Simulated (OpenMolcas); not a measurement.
# C8H18 (4-methylheptane), step by step

Aim: a single-point energy (HF/ANO-RCC-VDZ), then a single-point energy (CASSCF(8,8)/ANO-RCC-VDZ), then a single-point energy (CASPT2(8,8)/ANO-RCC-VDZ) of C8H18 (4-methylheptane). 

Program for the calculation: OpenMolcas 26.06.

## Step 1: The molecule

C8H18 has 26 atoms, charge 0, and is taken as a singlet. SMILES: `CCCC(C)CCC`. The shape is that of a PBE0-D4/def2-TZVP optimisation. This is one conformer, not always the lowest.

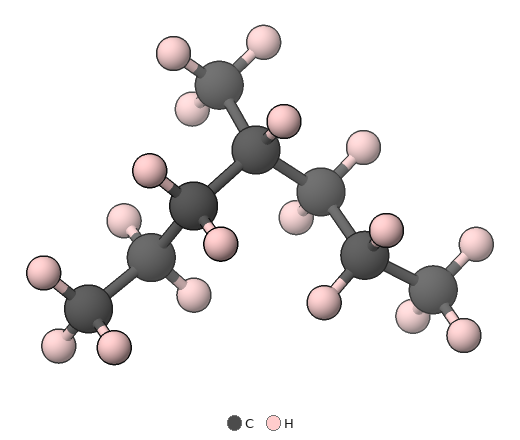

Viewed from a chosen angle; carbon dark grey, hydrogen pink.

## Step 2: The energy at HF/ANO-RCC-VDZ (DKH2, RICD fitting) (run 1)

geom.xyz reads:

```xyz
26

C     -0.811100    -1.040700    -2.907500
C     -0.776500    -0.191200    -1.648600
C     -0.772600    -1.037700    -0.384500
C     -0.788600    -0.265200     0.937300
C     -2.109600     0.461400     1.152200
C      0.381700     0.703600     1.090700
C      1.759500     0.075100     0.965300
C      2.879100     1.062100     1.246600
H     -1.708200    -1.665600    -2.935900
H     -0.805900    -0.425400    -3.810200
H      0.054100    -1.708300    -2.955400
H     -1.637400     0.485200    -1.643900
H      0.112100     0.448800    -1.669300
H     -1.644000    -1.703900    -0.403100
H      0.102400    -1.697100    -0.407700
H     -0.693300    -1.014800     1.734800
H     -2.145000     0.923500     2.142200
H     -2.958300    -0.223100     1.071500
H     -2.252800     1.257900     0.416900
H      0.301400     1.185200     2.073200
H      0.284400     1.514600     0.358000
H      1.833500    -0.773700     1.655700
H      1.889000    -0.340900    -0.039400
H      2.802900     1.466300     2.260000
H      2.840600     1.907400     0.553500
H      3.862400     0.596600     1.147300
```

step1.input reads:

```
* C8H18 Hartree-Fock
>>> EXPORT MOLCAS_PRINT=2
&GATEWAY
COORD=geom.xyz
BASIS=ANO-RCC-VDZ
GROUP=NoSym
RICD
&SEWARD
&SCF
PRORBITALS=1 1
```

Command:

```sh
$ export MOLCAS_MEM=1860
$ pymolcas step1.input > step1.log
```

Output (excerpt; [...] marks lines left out):

```text
--- Start Module: gateway ---
[...]
--- Stop Module: gateway /rc=_RC_ALL_IS_WELL_ ---
--- Start Module: seward ---
[...]
      Basis functions          108
--- Stop Module: seward /rc=_RC_ALL_IS_WELL_ ---
[...]
--- Start Module: scf ---
[...]
       Convergence after  10 Iterations
[...]
::    Total SCF energy                               -313.4753853459
[...]
      Total spin, S                                     0.0000000000
[...]
      Total electronic charge=   66.000000
      Total            charge=   -0.000000
[...]
      Dipole Moment (debye):
      Origin of the operator (angstrom)=   -0.0229   -0.0224    0.0435
                   X=  2.5721E-02               Y= -1.4325E-02               Z=  1.7803E-02           Total=  3.4405E-02
      Quadrupole Moment (debye*angstrom):
[...]
--- Stop Module: scf /rc=_RC_ALL_IS_WELL_ ---
[...]
```

Run time: 11 s. Hardware: 1 thread of Arm Neoverse N1, shared host; peak memory 0.083 GiB.

## Step 3: A single-point energy at CASSCF(8,8)/ANO-RCC-VDZ (DKH2, RICD fitting) (run 2)

geom.xyz is that of step 2.

step2.input reads:

```
&GATEWAY
 Coord
 geom.xyz
 Basis
 ANO-RCC-VDZ
 Group
 NoSym
 RICD

&SEWARD

&RASSCF
 FileOrb
 $CurrDir/step1.ScfOrb
 Spin
 1
 Nactel
 8 0 0
 Inactive
 29
 Ras2
 8
 OrbListing
 Nothing
 OrbAppear
 Compact
```

Command:

```sh
$ export MOLCAS_MEM=1860
$ pymolcas step2.input > step2.log
```

Output (excerpt; [...] marks lines left out):

```text
--- Start Module: gateway ---
[...]
--- Stop Module: gateway /rc=_RC_ALL_IS_WELL_ ---
--- Start Module: seward ---
[...]
      Basis functions          108
--- Stop Module: seward /rc=_RC_ALL_IS_WELL_ ---
[...]
--- Start Module: rasscf ---
[...]
      Number of active orbitals                  8
[...]
      Spin quantum number                      0.0
[...]
      Active orbitals                            8
[...]
      Number of CSFs                          1764
[...]
      Number of root(s) required                 1
[...]
 ###    WARNING: Large orbital rotation.                                     ###
 ###############################################################################
      Molecular orbital  30 of symmetry 1 MO space 2  weight is    0.476106
[...]
      Convergence after 34 iterations
[...]
      printout of CI-coefficients larger than  0.05 for root  1
      energy=    -313.552182
      conf/sym  11111111     Coeff  Weight
             1  22220000   0.97976 0.95992
            27  22200002  -0.05495 0.00302
      Natural orbitals and occupation numbers for root  1
      sym 1:   1.980966   1.983646   1.978337   1.975569   0.019742   0.020581   0.019140   0.022018
      ************************************************************************************************************************
      *                                                    Final results                                                     *
[...]
::    RASSCF root number  1 Total energy:   -313.55218152
[...]
      Total electronic charge=   66.000000
      Total            charge=   -0.000000
[...]
      Dipole Moment (debye):
      Origin of the operator (angstrom)=   -0.0229   -0.0224    0.0435
                   X=  4.2282E-02               Y= -2.7600E-02               Z= -7.1972E-03           Total=  5.1003E-02
      Quadrupole Moment (debye*angstrom):
[...]
--- Stop Module: rasscf /rc=_RC_ALL_IS_WELL_ ---
[...]
```

Wall time 27 s (1 thread of Arm Neoverse N1, shared host); peak memory 0.083 GiB.

## Step 4: A single-point energy at CASPT2(8,8)/ANO-RCC-VDZ (DKH2, RICD fitting, ipea shift 0.25 Eh, pt2 variant SS) (run 3)

geom.xyz is that of step 3.

step3.input reads:

```
* C8H18 CASPT2

&GATEWAY
 Coord = geom.xyz
 Basis = ANO-RCC-VDZ
 Group = NoSym
 RICD

&SEWARD

&RASSCF
 FileOrb = $CurrDir/step2.RasOrb
 Spin = 1
 Nactel = 8 0 0
 Inactive = 29
 Ras2 = 8
 OrbListing = Nothing
 OrbAppear = Compact

&CASPT2
 Imaginary = 0.2
```

Command:

```sh
$ export MOLCAS_MEM=1860
$ pymolcas step3.input > step3.log
```

Output (excerpt; [...] marks lines left out):

```text
--- Start Module: gateway ---
[...]
--- Stop Module: gateway /rc=_RC_ALL_IS_WELL_ ---
[...]
      Basis functions          108
[...]
--- Start Module: rasscf ---
[...]
      Number of active orbitals                  8
[...]
      Spin quantum number                      0.0
[...]
      Active orbitals                            8
[...]
      Number of CSFs                          1764
[...]
      Number of root(s) required                 1
[...]
      Convergence after  5 iterations
[...]
      printout of CI-coefficients larger than  0.05 for root  1
      energy=    -313.552182
      conf/sym  11111111     Coeff  Weight
             1  22220000  -0.97976 0.95992
            27  22200002   0.05494 0.00302
      Natural orbitals and occupation numbers for root  1
      sym 1:   1.980966   1.983646   1.978338   1.975571   0.019741   0.020582   0.019140   0.022016
      ************************************************************************************************************************
      *                                                    Final results                                                     *
[...]
::    RASSCF root number  1 Total energy:   -313.55218152
[...]
      Total electronic charge=   66.000000
      Total            charge=   -0.000000
[...]
      Dipole Moment (debye):
      Origin of the operator (angstrom)=   -0.0229   -0.0224    0.0435
                   X=  4.2325E-02               Y= -2.7610E-02               Z= -7.1739E-03           Total=  5.1041E-02
      Quadrupole Moment (debye*angstrom):
[...]
--- Stop Module: rasscf /rc=_RC_ALL_IS_WELL_ ---
[...]
--- Start Module: caspt2 ---
[...]
      E2 (Variational):          -0.6682071916
      Total energy:            -314.2203887118
[...]
      Reference weight:           0.79996
[...]
::    CASPT2 Root  1     Total energy:   -314.22038871
[...]
--- Stop Module: caspt2 /rc=_RC_ALL_IS_WELL_ ---
[...]
```

Wall time 24 s (1 thread of Arm Neoverse N1, shared host); peak memory 0.083 GiB.

## Step 5: Outcome

```
                                                      quantity          value
                           run 1, HF/ANO-RCC-VDZ: total energy  -313.47539 Eh
                          run 1, HF/ANO-RCC-VDZ: dipole moment         0.03 D
                            run 1, HF/ANO-RCC-VDZ: HOMO energy      -11.84 eV
                            run 1, HF/ANO-RCC-VDZ: LUMO energy        2.49 eV
                          run 1, HF/ANO-RCC-VDZ: HOMO–LUMO gap       14.34 eV
                  run 2, CASSCF(8,8)/ANO-RCC-VDZ: total energy  -313.55218 Eh
run 2, CASSCF(8,8)/ANO-RCC-VDZ: dipole moment (CASSCF density)         0.05 D
                  run 3, CASPT2(8,8)/ANO-RCC-VDZ: total energy  -314.22039 Eh
run 3, CASPT2(8,8)/ANO-RCC-VDZ: dipole moment (CASSCF density)         0.05 D
```

Mulliken charges (run 1, HF/ANO-RCC-VDZ) run from -0.24 on C5 to +0.12 on H23; they depend strongly on the basis. Mulliken charges (run 2, CASSCF(8,8)/ANO-RCC-VDZ) run from -0.25 on C5 to +0.12 on H23; they depend strongly on the basis. Mulliken charges (run 3, CASPT2(8,8)/ANO-RCC-VDZ) of the CASSCF density run from -0.25 on C5 to +0.12 on H23.
